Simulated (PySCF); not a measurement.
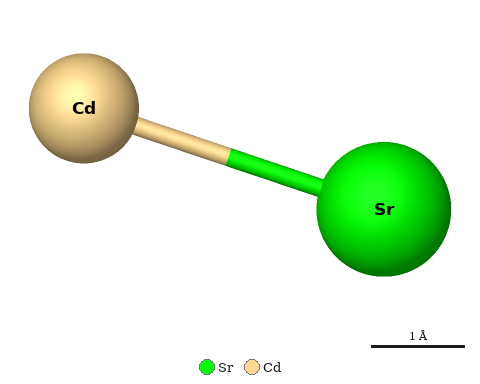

A diatomic species, drawn at its B97-3/STO-3G bond length. Charge 0, singlet. Program: PySCF 2.14.0; non-relativistic.

Give the equilibrium distance, the harmonic wavenumber and the dissociation energy to ground-configuration atoms with B97-3/STO-3G; PBE/STO-3G.

The species is CdSr.

```tsv
level	r_e (Å)	ω_e (cm⁻¹)	D_e (eV)
B97-3/STO-3G	3.422	108	0.50
PBE/STO-3G	3.291	119	0.74
```
